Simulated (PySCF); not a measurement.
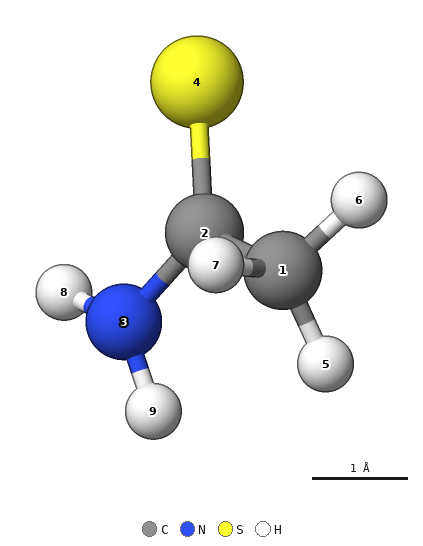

*The input geometry (ball-and-stick view, seen at a tilt; atoms are numbered from 1 in the order of the input).*

# Run report: C2H5NS, NMR shielding calculation

C2H5NS (thioacetamide), SMILES CC(N)=S, computed with GIAO KT2/pcSseg-1 NMR shielding, non-relativistic, gas phase (PySCF 2.14.0).

The geometry comes from this level: GFN2-xTB, MD frame at 9600 fs, 200 K. Figures and captions count atoms from 1; the log counts them from 0 in places.

The program's output
```
coarse grid: 7960 points
cycle   1  E = -537.4230061617  dE =  3.454e-01  |g| = 4.794e-01  |ddm| = 2.705e+00
cycle   2  E = -537.1742252834  dE =  2.488e-01  |g| = 9.806e-01  |ddm| = 1.930e+00
cycle   3  E = -537.4506609512  dE = -2.764e-01  |g| = 3.717e-01  |ddm| = 1.665e+00
cycle   4  E = -537.4906050745  dE = -3.994e-02  |g| = 4.085e-02  |ddm| = 4.364e-01
cycle   5  E = -537.4906677892  dE = -6.271e-05  |g| = 3.732e-02  |ddm| = 6.594e-02
cycle   6  E = -537.4910086484  dE = -3.409e-04  |g| = 5.532e-03  |ddm| = 3.587e-02
cycle   7  E = -537.4910155752  dE = -6.927e-06  |g| = 1.418e-03  |ddm| = 6.949e-03
final grid: 72016 points
cycle   8  E = -537.5086599221  dE = -1.081e-04  |g| = 1.861e-02  |ddm| = 3.264e-02
cycle   9  E = -537.5080305325  dE =  6.294e-04  |g| = 4.836e-02  |ddm| = 7.069e-02
cycle  10  E = -537.5087273435  dE = -6.968e-04  |g| = 6.098e-03  |ddm| = 6.470e-02
cycle  11  E = -537.5087394065  dE = -1.206e-05  |g| = 2.021e-03  |ddm| = 9.467e-03
cycle  12  E = -537.5087403748  dE = -9.683e-07  |g| = 4.171e-04  |ddm| = 1.843e-03
cycle  13  E = -537.5087404153  dE = -4.046e-08  |g| = 6.262e-05  |ddm| = 4.034e-04
cycle  14  E = -537.5087404161  dE = -8.504e-10  |g| = 2.647e-05  |ddm| = 1.207e-04
```

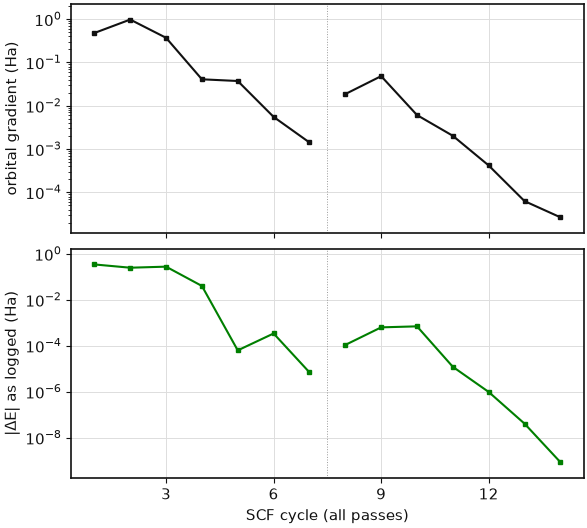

*Convergence of the self-consistent field: orbital gradient and size of the energy change against the SCF cycle. The dotted line marks the change from a coarse to the final integration grid.*

The first 7 cycles use a coarse grid, the final grid takes over at cycle 8, and the field converges after 14 cycles in all.

```
converged SCF energy = -537.5087404161

GIAO shielding tensors (ppm)
atom      isotropic    diamagn.    paramagn.     s11        s22        s33       span
  0 C      147.452     251.066    -103.613    119.221    139.600    183.536     64.315
  1 C      -19.012     261.413    -280.425   -168.889     -8.594    120.447    289.335
  2 N      115.814     319.547    -203.733      2.059    128.791    216.593    214.535
  3 S      117.714    1061.409    -943.695   -235.290     88.516    499.915    735.205
  4 H       29.156      29.295      -0.139     25.172     28.350     33.947      8.776
  5 H       28.477      30.984      -2.508     24.659     29.097     31.674      7.015
  6 H       27.935      29.997      -2.062     25.316     26.226     32.263      6.947
  7 H       24.597      30.587      -5.990     21.486     22.065     30.239      8.753
  8 H       25.977      29.955      -3.978     21.462     23.559     32.911     11.449
```

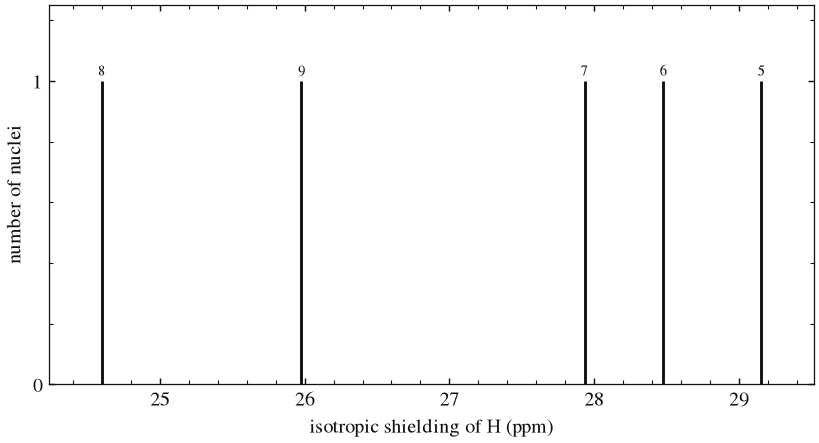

*Isotropic shieldings of the hydrogen nuclei in this fixed geometry, labelled by atom number; shielding grows to the right, so chemical shift grows to the left.*

The least shielded is H8 (24.6 ppm), the most shielded H5 (29.2 ppm).

This output came from the following input.

The input
```
{"job": {"kind": "nmr", "xc": "KT2", "basis": "pcSseg-1", "pop": false}, "charge": 0, "multiplicity": 1}
C     -1.281316    -0.328241    -1.647611
C     -0.184739    -1.383839    -1.584382
N      0.181305    -1.933592    -2.766920
S      0.714847    -1.613467    -0.202507
H     -2.115819    -0.664420    -2.264302
H     -1.652153    -0.116682    -0.629380
H     -0.780396     0.593378    -2.031140
H      0.992408    -2.549388    -2.733383
H     -0.549922    -2.023653    -3.437206
```

The first line tells a small driver script what to run in PySCF; the rest is the geometry in Å.

Run as:
```bash
OMP_NUM_THREADS=1 python <driver script> task.json out
```

Key numbers

- outcome: converged
- total energy: −537.508740 hartree
- HOMO: −4.91 eV
- LUMO: −1.87 eV
- dipole moment: 4.13 D
- isotropic shielding, C: −19.0 to 147.5 ppm
- isotropic shielding, N: 115.8 ppm
- isotropic shielding, S: 117.7 ppm
- isotropic shielding, H: 24.6 to 29.2 ppm
- hardware: 1 CPU thread, shared host
- wall time: 10 s
- peak memory: 0.41 GiB

Hardware: one thread of Arm Neoverse N1. The machine was shared with other jobs.
